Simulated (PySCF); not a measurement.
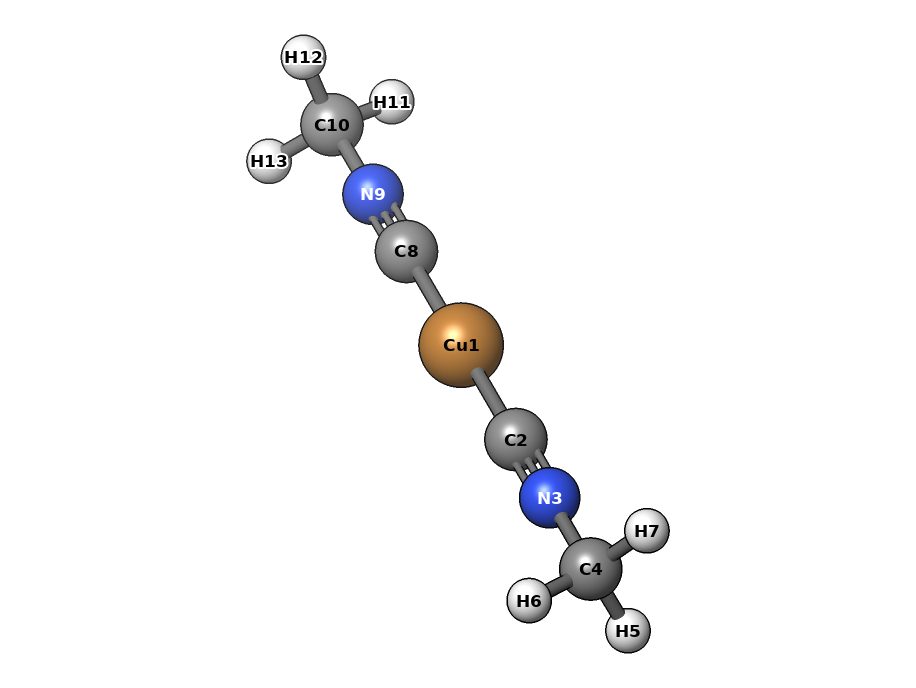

The species has charge +1 and is a spin singlet. The geometry was computed by an optimisation with PBE0-D3(BJ)/def2-SVP. No frequency run is at hand to confirm it as a minimum. Properties computed with delta-SCF UKS SCAN, pcX-2 on the ionised atom (unc-x2c-TZVPall on a metal), pcseg-1 elsewhere, spin-free X2C (PySCF 2.14.0).

Give the core-electron binding energies (to vacuum; p and d levels without spin–orbit splitting) of Cu1 2p, C2 1s, N3 1s, C4 1s.

| atom | level | binding energy (eV) |
| --- | --- | --- |
| Cu1 | 2p | 950.0 |
| C2 | 1s | 296.8 |
| N3 | 1s | 411.0 |
| C4 | 1s | 296.9 |

Time and hardware: the PySCF run behind this (13 atoms in its input) took 51 s of wall time on one thread of Arm Neoverse V1, with a peak memory of 0.66 GiB. The host was shared with other jobs, which can slow a run.
